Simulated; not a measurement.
CH$_{5}$BS$_{2}$: several calculations on one system

### Relaxation

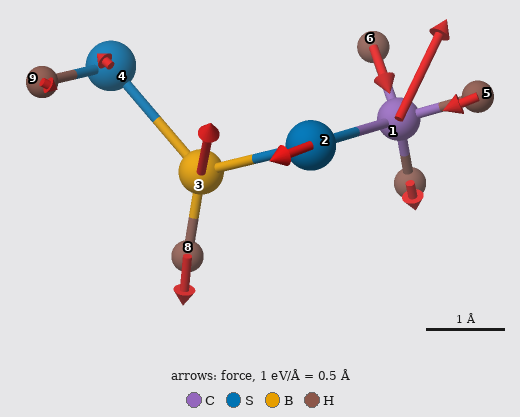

Starting geometry of CH$_{5}$BS$_{2}$ with the computed forces as red arrows. The picture is a ball-and-stick view, seen at a tilt.

The run was meant to prepare an end point of a later path (torsion) calculation, from a guessed geometry; whether the relaxed structure still is that end point isn't judged here.

All numbers below come from RKS PBE-D4/def2-SVP. Settings: no spin polarisation; force threshold 0.015 eV/Å; at most 40 steps.

Q: Is this structure relaxed? If not, where do the atoms go?

A: It isn't relaxed: the largest force vector, on the C atom, is 3.13 eV/Å. The final displacements have little in common with the starting forces (cosine between the two patterns −0.03). The largest move after the best rigid fit is that of an S atom, 1.27 Å. Largest moves by element: S 1.27 Å, H 1.25 Å, B 0.44 Å, C 0.14 Å. Some distances before and after: B–S 1.891 → 1.790 Å, C–S 1.763 → 1.835 Å, C–H 1.169 → 1.106 Å, B–H 1.160 → 1.214 Å. Bond angles that change, for instance: C–S–B 93.2° → 103.2°, S–B–H 122.8° → 116.0°, H–C–H 103.7° → 109.2°. Among other motions, groups turn about B–S by about 95°, B–S by about 90°. After 22 accepted moves (26 points after the start) the energy has fallen by 42.4 kcal/mol. The largest force component goes from 2.5 to 0.015 eV/Å. The line search rejected the trial steps at points 11, 16, 18, 19 of the run, counted from 0. The forces were under the threshold at step 15 (counted from 0), but the run went on from there.

### Relaxation

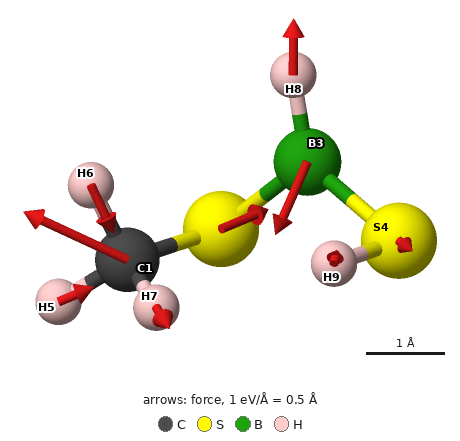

Starting geometry of CH5BS2 with the computed forces as red arrows. Style: ball-and-stick. Shown from a free direction.

The run was meant to prepare an end point of a later path (torsion) calculation, from a guessed geometry; whether the relaxed structure still is that end point isn't judged here.

Level of theory: RKS PBE-D4/def2-SVP.

The input:
```yaml
crystal:
  periodic: [false, false, false]
  atoms:
    - { symbol: C, position_ang: [-0.1634, 0.557, -1.4467] }
    - { symbol: S, position_ang: [1.2256, 0.2385, -0.4082] }
    - { symbol: B, position_ang: [0.2136, -0.8002, 0.8049] }
    - { symbol: S, position_ang: [-0.04367, -2.59541, 0.43475] }
    - { symbol: H, position_ang: [0.1142, 1.23, -2.3258] }
    - { symbol: H, position_ang: [-0.984, 1.1658, -0.8795] }
    - { symbol: H, position_ang: [-0.6133, -0.338, -1.857] }
    - { symbol: H, position_ang: [-0.32978, -0.25414, 1.67199] }
    - { symbol: H, position_ang: [-1.18941, -2.46796, -0.31753] }
basis:
  gaussian: { orbitals: def2-SVP }
hamiltonian:
  xc: pbe
  dispersion: d4
relax:
  f_tol: 0.015
  max_steps: 40
output:
  orbitals: {}
```

Launched with:
```bash
dft run input.yaml --threads 1 --pin off --max-ram 2048MiB --backend cpu --events-out ev --progress --plain --runs-dir out
```

> What follows when this structure is relaxed?

It isn't relaxed: the largest force vector, on C1, is 3.08 eV/Å. The final displacements have little in common with the starting forces (cosine between the two patterns −0.01). The largest move after the best rigid fit is that of H9, 1.30 Å. By element the largest moves are H 1.30 Å, S 1.29 Å, C 0.26 Å, B 0.12 Å. Some distances before and after: S2–B3 1.891 → 1.786 Å, C1–S2 1.763 → 1.831 Å, C1–H6 1.169 → 1.107 Å, B3–H8 1.160 → 1.212 Å. Among the angles between lasting bonds that change: C1–S2–B3 93.2° → 104.5°, H5–C1–H6 103.7° → 109.3°, S2–C1–H5 111.6° → 107.3°. Among other motions, groups turn about S2–B3 by about 90°, B3–S4 by about 85°. The energy falls by 1.878 eV in 19 accepted moves (20 points after the start). The largest force component goes from 2.4 to 0.0015 eV/Å. The line search rejected the trial step at point 15 of the run, counted from 0.

### Path

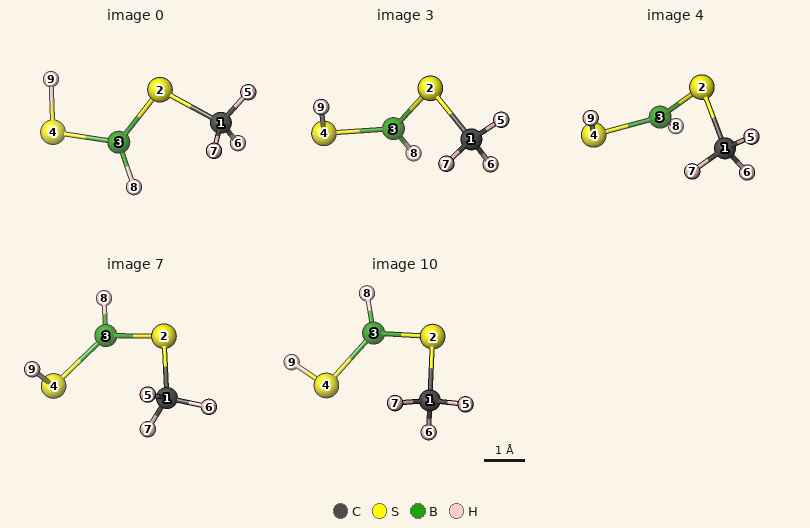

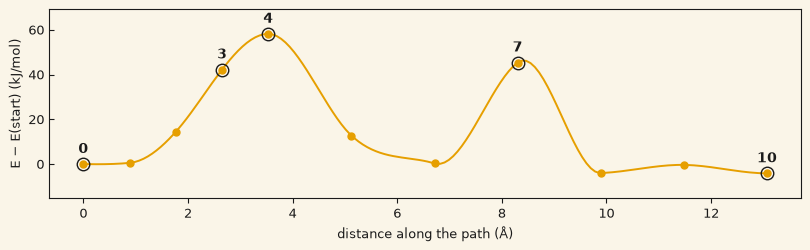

A search for the minimum-energy path of CH5BS2 by the nudged elastic band. Images are numbered from 0 (start) to 10 (end). The picture is a ball-and-stick view, seen at a tilt.

Computed with RKS PBE-D4/def2-SVP.

Input
```yaml
crystal:
  periodic: [false, false, false]
  atoms:
    - { symbol: C, position_ang: [-0.098765, 0.517868, -1.583854] }
    - { symbol: S, position_ang: [0.648108, 0.695016, 0.082711] }
    - { symbol: B, position_ang: [-0.144231, -0.603087, 1.026646] }
    - { symbol: S, position_ang: [0.218389, -0.898539, 2.763842] }
    - { symbol: H, position_ang: [0.35601, 1.295719, -2.225763] }
    - { symbol: H, position_ang: [-1.192635, 0.675744, -1.540464] }
    - { symbol: H, position_ang: [0.123376, -0.479261, -2.007492] }
    - { symbol: H, position_ang: [-0.96189, -1.343372, 0.519317] }
    - { symbol: H, position_ang: [1.140238, 0.093513, 2.947957] }
basis:
  gaussian: { orbitals: def2-SVP }
hamiltonian:
  xc: pbe
  dispersion: d4
neb:
  order_check: false
  images: 9
  f_tol: 0.05
  max_iterations: 60
  initial_path: idpp
  final_atoms:
    - { symbol: C, position_ang: [-0.23801919, 0.31539522, -1.53964019] }
    - { symbol: S, position_ang: [0.79665694, 1.15801456, -0.28538191] }
    - { symbol: B, position_ang: [0.55336089, 0.20667227, 1.20605886] }
    - { symbol: S, position_ang: [-0.52416005, -1.24207868, 1.25692048] }
    - { symbol: H, position_ang: [-0.11261555, 0.86295101, -2.4918618] }
    - { symbol: H, position_ang: [-1.30502366, 0.33468705, -1.24414196] }
    - { symbol: H, position_ang: [0.08825548, -0.73407314, -1.67526843] }
    - { symbol: H, position_ang: [1.15539555, 0.58979582, 2.18519122] }
    - { symbol: H, position_ang: [-0.3252504, -1.53776311, 2.57102373] }
```

Run as
```bash
dft run input.yaml --threads 1 --pin off --max-ram 2048MiB --backend cpu --events-out ev --progress --plain --runs-dir out
```

Question: What happens along the path, and what is the barrier?

Answer: The path has more than one stage, and so few images may leave a stage unresolved. No bond forms or breaks between the ends. Bond angles that change up to the highest image, for instance: C1–S2–B3 103.2° → 97.2°. The highest point, image 4, lies 58.2 kJ/mol above the start and 62.3 kJ/mol above the end; the end is at −4.1 kJ/mol relative to the start. The profile has 3 maxima (images 4, 7, 9) with a dip at image 6, 8 (+0.3 kJ/mol, −4.0 kJ/mol), so the process runs in steps. The band converged in 24 iterations. The largest component of the band force went from 2 to 0.042 eV/Å. The climbing image converged on the top of the path. Its vibrational analysis gives one imaginary mode (193i cm⁻¹), as a transition state must have.

The run took about 9 core-minutes on a shared host.
